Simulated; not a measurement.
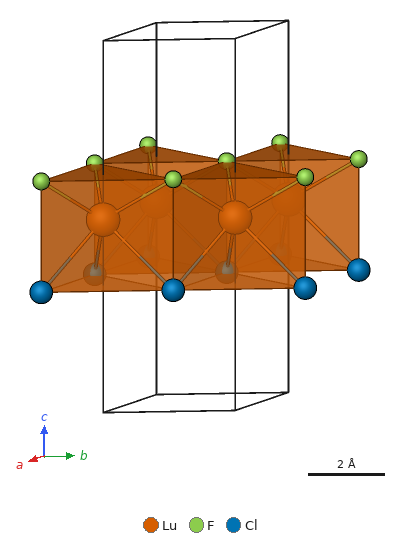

The structure as given in the input (polyhedral view of the cell of the calculation, with the vacuum cut short, seen slightly off an axis; polyhedra are completed across the faces of the cell).

## LuClF: single-point calculation

- system: LuClF (slab, 3 atoms in the cell)
- method: DFT, PBE, dispersion d3bj, plane waves, PAW (unnamed code)

The run did not end well.

## Input
```yaml
crystal:
  lattice:
    - [3.5221301391, 0.0, 0.0]
    - [-1.7610650695, 3.0502541759, 0.0]
    - [0.0, 0.0, 32.0]
  atoms:
    - { symbol: Lu, position: [0.0, 0.0, 0.5058625895], spin: 0.23 }
    - { symbol: F, position: [0.3333333333, 0.6666666667, 0.5435495338] }
    - { symbol: Cl, position: [0.3333333333, 0.6666666667, 0.4505878767] }
  periodic: [true, true, false]
kpoints:
  mp_grid: { grid: [9, 9, 1] }
hamiltonian:
  xc: pbe
  dispersion: d3bj
  pseudopotentials: { kind: paw, source: jth }
scf:
  occupations: { method: gaussian, width: 0.02 }
  lower_state_search: "off"
  initial_density: { chi_scale: 0.3 }
output:
  forces: true
  eigenvalues: true
  stress: true
magnetization:
  spin_polarized: true
```

Launched with:
```bash
dft run input.yaml --threads 4 --pin off --max-ram 10240MiB --backend cpu --events-out ev --progress --plain --runs-dir out
```

## Output
```
Warning: [file] the checks of this Lu dataset prove no rule for summing its radial tables, as where they were carried onto another mesh than they were made on, and Gregory's rule is taken, under which a leading mesh point left out moves its sums only by what lay on the interval it spanned. That does not make them correct, and they differ from Quantum ESPRESSO's on this file; a re-export a fraction of a mesh step off can move them. hamiltonian.pseudopotentials.radial_quadrature: simpson_from_first_knot sums it by `pw.x`'s rule; on a PAW file no value gives `pw.x`'s numbers. What more to know: hamiltonian.pseudopotentials.radial_quadrature, in the input reference
Warning: [file] the checks of this F dataset prove no rule for summing its radial tables, as where they were carried onto another mesh than they were made on, and Gregory's rule is taken, under which a leading mesh point left out moves its sums only by what lay on the interval it spanned. That does not make them correct, and they differ from Quantum ESPRESSO's on this file; a re-export a fraction of a mesh step off can move them. hamiltonian.pseudopotentials.radial_quadrature: simpson_from_first_knot sums it by `pw.x`'s rule; on a PAW file no value gives `pw.x`'s numbers. What more to know: hamiltonian.pseudopotentials.radial_quadrature, in the input reference
Warning: [file] the checks of this Cl dataset prove no rule for summing its radial tables, as where they were carried onto another mesh than they were made on, and Gregory's rule is taken, under which a leading mesh point left out moves its sums only by what lay on the interval it spanned. That does not make them correct, and they differ from Quantum ESPRESSO's on this file; a re-export a fraction of a mesh step off can move them. hamiltonian.pseudopotentials.radial_quadrature: simpson_from_first_knot sums it by `pw.x`'s rule; on a PAW file no value gives `pw.x`'s numbers. What more to know: hamiltonian.pseudopotentials.radial_quadrature, in the input reference
Engine: dft, x86_64-unknown-linux-gnu
Pseudopotentials: kind: paw
Pseudopotential: Lu, paw, valence charge 25, recommended cutoff 1290 eV (normal), Lu.paw
Pseudopotential: F, paw, valence charge 7, recommended cutoff 1500 eV (normal), F.paw
Pseudopotential: Cl, paw, valence charge 7, recommended cutoff 930 eV (normal), Cl.paw
Functional definition: PBE
  parameter kappa = 0.804
  parameter beta = 0.06672455060314922
  exchange = pbe_x(kappa = kappa, mu = beta*pi^2/3)
  correlation = pbe_c(beta = beta)
Crystal: 3 atoms, lattice volume = 343.789 Å³
Basis set: ecut = 1500 eV, 45287 PW (Γ), exchange–correlation on 90×90×810 points (8 copies of the dense FFT grid, shifted against one another)
Bands: 24, of which v1, the nominal top of the filled ones, is band 20 counted from 1 (19 counted from 0)
Symmetry: 6 space group operations
Space group: P3m1 (ITA 156), of the structure as read, at distance tolerance 7.0e-5 Å
Magnetic group: BNS 156.49 (UNI 1279), of the structure as read, at distance tolerance 7.0e-5 Å
k-points: 12 of 81 (time reversal used)
Non-local potential: Lu, projectors of the file, l = 0: 2, l = 1: 2, l = 2: 2, l = 3: 2
Non-local potential: F, projectors of the file, l = 0: 2, l = 1: 2
Non-local potential: Cl, projectors of the file, l = 0: 2, l = 1: 2
PAW form: soft (Blöchl's): semilocal exchange-correlation on the pseudo side does not see the compensation charge
PAW one-centre angular grid: Lu, 590 points (default); XC on 64 Gauss nodes
PAW one-centre angular grid: F, 110 points (default); XC on 64 Gauss nodes
PAW one-centre angular grid: Cl, 110 points (default); XC on 64 Gauss nodes
Initial density: superposition of atomic densities (chi_scale 0.3, normalization cell, long waves kept whole (reshape's long-wave potential 15.15 eV rms))
Starting moments: Σ|m| = 0.23 μB on 1 of 3 sites
Initial wavefunctions: pseudopotential atomic-orbital guess
Functional: x = pbe(κ = 0.804, μ = 0.2195149727645171), c = pbe(β = 0.06672455060314922)
SCF iter   1: F=—  HF=-16863.262792 eV  |F-HF|=—  |Δ(HF+E_count)|=         —  Δρ=2.07e-1 (↑2.06e-1 ↓2.07e-1)  dr2=1.29e3  dr2_m=2.22e-2  M=0.179 μB ∫|m|=0.181 μB  β_m=0.30  ethr=3.10e-3  ⟨swp⟩=37.5  Hψ=11369  notcnv=0
preconditioner: auto → LDOS  [metal: Δε(μ)=0.002 eV  Ē_g=14.677 eV  σ=0.020 eV  W_gap=0.07  n_scr=18 (ndim 8)  ℏωp=11.2 eV  f_vac=0.804  D(μ)=9.71/eV (n_scr^D=76)]
spin=Collinear: LDOS preconditioning applied to the charge; magnetization (m = ρ↑ − ρ↓) channel mixes plain (no charge-response kernel on spin).
SCF iter   2: F=—  HF=-16598.212201 eV  |F-HF|=—  |Δ(HF+E_count)|=    2.65e2  Δρ=3.96e-2 (↑3.81e-2 ↓3.96e-2)  dr2=2.76e1  dr2_m=1.47e-2  M=0.140 μB ∫|m|=0.142 μB  β_m=0.30  ethr=3.10e-3  ⟨swp⟩=17.8  Hψ=7771  notcnv=0  defer=46
SCF iter   3: F=—  HF=-16593.612871 eV  |F-HF|=—  |Δ(HF+E_count)|=    4.60e0  Δρ=3.00e-2 (↑2.91e-2 ↓3.00e-2)  dr2=1.49e1  dr2_m=7.60e-3  M=0.169 μB ∫|m|=0.170 μB  β_m=0.30  ethr=3.10e-3  ⟨swp⟩=8.5  Hψ=2216  notcnv=0  defer=24
SCF iter   4: F=—  HF=-16588.471706 eV  |F-HF|=—  |Δ(HF+E_count)|=    5.14e0  Δρ=1.24e-2 (↑1.24e-2 ↓1.18e-2)  dr2=1.27e0  dr2_m=6.16e-3  M=0.232 μB ∫|m|=0.233 μB  β_m=0.30  ethr=3.10e-3  ⟨swp⟩=11.2  Hψ=2820  notcnv=0  defer=35
SCF iter   5: F=—  HF=-16588.449668 eV  |F-HF|=—  |Δ(HF+E_count)|=   2.20e-2  Δρ=8.39e-3 (↑8.39e-3 ↓7.69e-3)  dr2=7.28e-1  dr2_m=5.91e-3  M=0.332 μB ∫|m|=0.333 μB  β_m=0.30  ethr=3.10e-3  ⟨swp⟩=6.8  Hψ=1367  notcnv=0  defer=20
SCF iter   6: F=—  HF=-16588.687145 eV  |F-HF|=—  |Δ(HF+E_count)|=   2.37e-1  Δρ=5.20e-3 (↑5.20e-3 ↓3.48e-3)  dr2=2.81e-1  dr2_m=2.51e-2  M=0.654 μB ∫|m|=0.655 μB  β_m=1.00  ethr=1.87e-3  ⟨swp⟩=7.6  Hψ=1937  notcnv=0  defer=37
SCF iter   7: F=—  HF=-16588.848707 eV  |F-HF|=—  |Δ(HF+E_count)|=   1.62e-1  Δρ=4.47e-3 (↑4.47e-3 ↓2.75e-3)  dr2=1.87e-1  dr2_m=2.23e-2  M=1.000 μB ∫|m|=1.002 μB  β_m=1.00  ethr=7.20e-4  ⟨swp⟩=6.7  Hψ=1712  notcnv=0  defer=26
SCF iter   8: F=—  HF=-16588.893325 eV  |F-HF|=—  |Δ(HF+E_count)|=   4.46e-2  Δρ=2.32e-3 (↑2.32e-3 ↓1.38e-3)  dr2=5.99e-2  dr2_m=2.48e-3  M=1.000 μB ∫|m|=1.003 μB  β_m=0.30  ethr=4.79e-4  ⟨swp⟩=8.0  Hψ=1546  notcnv=0  defer=43
SCF iter   9: F=—  HF=-16588.892316 eV  |F-HF|=—  |Δ(HF+E_count)|=   1.01e-3  Δρ=1.09e-3 (↑1.09e-3 ↓4.97e-4)  dr2=7.11e-3  dr2_m=1.33e-3  M=1.000 μB ∫|m|=1.003 μB  β_m=0.30  ethr=1.54e-4  ⟨swp⟩=7.2  Hψ=1775  notcnv=0  defer=35
Mixer restart at iter 9: flushing history
spin-set hold released at iteration 9 (site moments contracting): the magnetisation degrees of freedom join the quasi-Newton model from the next iteration; the mixer history was flushed
SCF iter  10: F=—  HF=-16588.895600 eV  |F-HF|=—  |Δ(HF+E_count)|=   3.28e-3  Δρ=8.03e-4 (↑8.03e-4 ↓4.01e-4)  dr2=2.78e-3  dr2_m=6.94e-4  M=1.000 μB ∫|m|=1.003 μB  β_m=0.57  ethr=1.82e-5  ⟨swp⟩=6.8  Hψ=1583  notcnv=0  defer=25
SCF iter  11: F=—  HF=-16588.899700 eV  |F-HF|=—  |Δ(HF+E_count)|=   4.10e-3  Δρ=2.94e-4 (↑2.94e-4 ↓1.48e-4)  dr2=1.27e-3  dr2_m=4.19e-5  M=1.000 μB ∫|m|=1.003 μB  β_m=0.53  ethr=7.14e-6  ⟨swp⟩=5.5  Hψ=1572  notcnv=0  defer=18
SCF iter  12: F=—  HF=-16588.899697 eV  |F-HF|=—  |Δ(HF+E_count)|=   2.43e-6  Δρ=7.18e-5 (↑7.18e-5 ↓6.64e-5)  dr2=3.72e-5  dr2_m=2.49e-6  M=1.000 μB ∫|m|=1.004 μB  β_m=0.72  ethr=3.26e-6  ⟨swp⟩=5.7  Hψ=1389  notcnv=0  defer=16
SCF iter  13: F=—  HF=-16588.899764 eV  |F-HF|=—  |Δ(HF+E_count)|=   6.71e-5  Δρ=3.28e-5 (↑3.27e-5 ↓3.28e-5)  dr2=8.54e-6  dr2_m=2.34e-7  M=1.000 μB ∫|m|=1.004 μB  β_m=0.67  ethr=9.53e-8  ⟨swp⟩=5.4  Hψ=1904  notcnv=0  defer=12
SCF iter  14: F=—  HF=-16588.899763 eV  |F-HF|=—  |Δ(HF+E_count)|=   9.41e-7  Δρ=1.27e-5 (↑1.27e-5 ↓1.19e-5)  dr2=2.28e-6  dr2_m=8.65e-8  M=1.000 μB ∫|m|=1.004 μB  β_m=0.59  ethr=2.19e-8  ⟨swp⟩=3.0  Hψ=1329  notcnv=0  defer=12
```

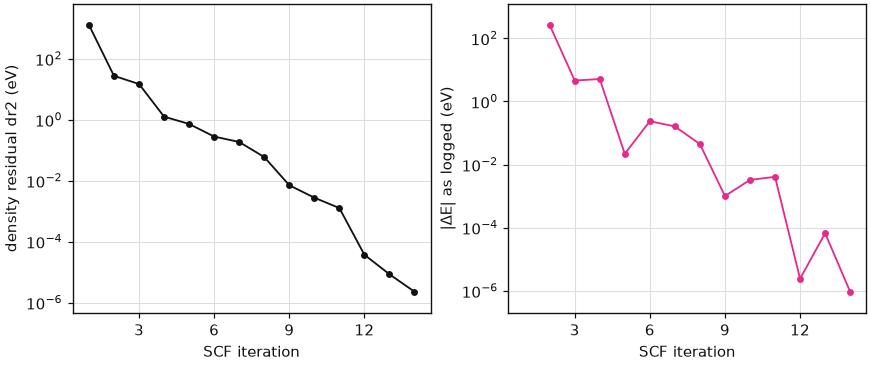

Convergence of the self-consistent field: density residual dr2 and size of the energy change against the SCF iteration. The run ended after 14 iterations.

```
Error: SIGTERM received: cancelled by the caller after 14 completed SCF iterations
```

## What the run reported

| quantity | value |
| --- | --- |
| outcome | stopped at the time limit |
| hardware | 4 threads of Intel Xeon (Sapphire Rapids), 16 GiB of memory available, shared host |
| wall time | 45 s (CPU time 2.9 min) |
| peak memory | 3 GiB |

## What went wrong

Settings chosen away from the usual ones: scf.initial_density.chi_scale set to 0.3; hamiltonian.pseudopotentials set to {"kind": "paw", "source": "jth"}; basis.ecutwfc removed. The run was cut off by its time limit, so the output is incomplete.
